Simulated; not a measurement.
```sh
dft run in.yaml --threads 2 --pin off --events-out ev --progress --plain --max-ram 4352MiB
```

```yaml
crystal:
  periodic: [false, false, false]
  atoms:
    - {symbol: O, position_ang: [0.039949, 2.002128, 0.225558]}
    - {symbol: C, position_ang: [-0.548259, -1.155653, -0.199269]}
    - {symbol: Si, position_ang: [0.619877, -1.748090, 0.935979]}
    - {symbol: S, position_ang: [-1.742666, -0.572543, -1.087932]}
    - {symbol: H, position_ang: [-0.661217, 1.662606, -0.347691]}
    - {symbol: H, position_ang: [1.645883, -1.908543, -0.188150]}
    - {symbol: H, position_ang: [0.399946, 1.166798, 0.561964]}
basis:
  gaussian: {orbitals: "def2-TZVPPD.json"}
total_charge: -1
hamiltonian: {xc: r2scan, dispersion: d4}
```

Work out the structure from the coordinates.

The species is CH3OSSi(-). Judged by distances it falls into 2 fragments: H2O, CHSSi. This geometry has C1 symmetry. Coordination: 1 O bent; 1 C linear; 1 Si bent.

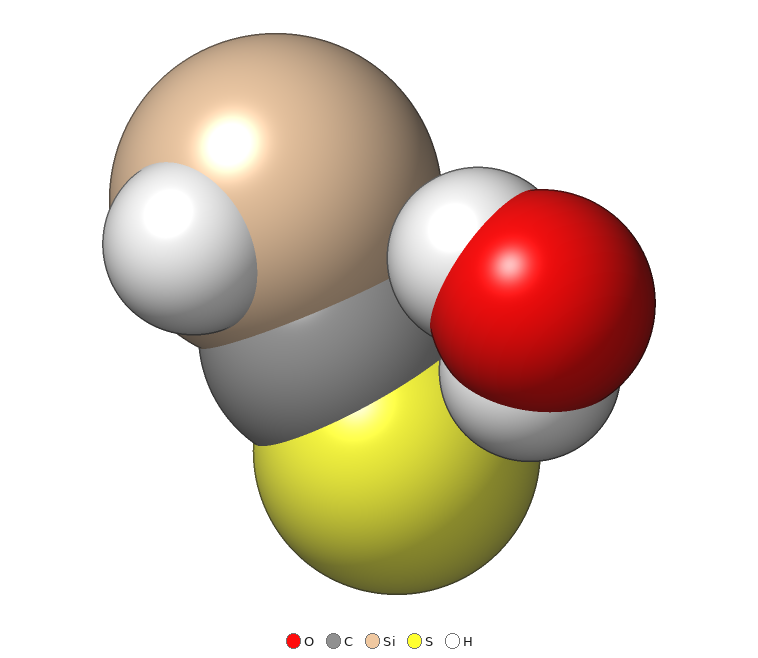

Timing: the r2SCAN-D4/def2-TZVPPD run behind this (7 atoms in its input) took 7 s on 2 threads of Arm Neoverse V2. The host was shared, and the program was a development build.
